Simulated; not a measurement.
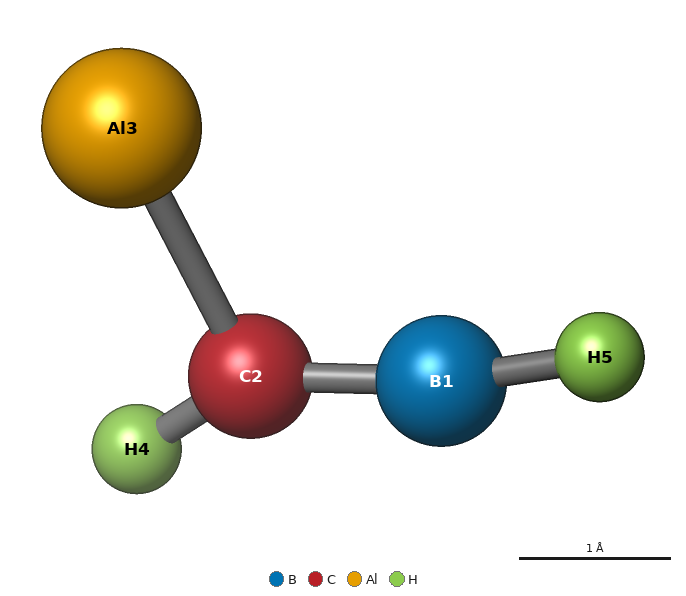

The atoms are numbered. The geometry was computed by an optimisation with PBE0-D4/def2-TZVP. No frequency run is at hand to confirm it as a minimum.

Estimate the angles C2–B1–H5, B1–C2–Al3, B1–C2–H4, Al3–C2–H4.

```tsv
angle	degrees
C2–B1–H5	169.4
B1–C2–Al3	107.4
B1–C2–H4	146.8
Al3–C2–H4	105.8
```

Cost: the PBE0-D4/def2-TZVP run behind this (5 atoms in its input) took 12 s on 2 threads of Arm Neoverse V1. The host was shared, and the program was a development build.
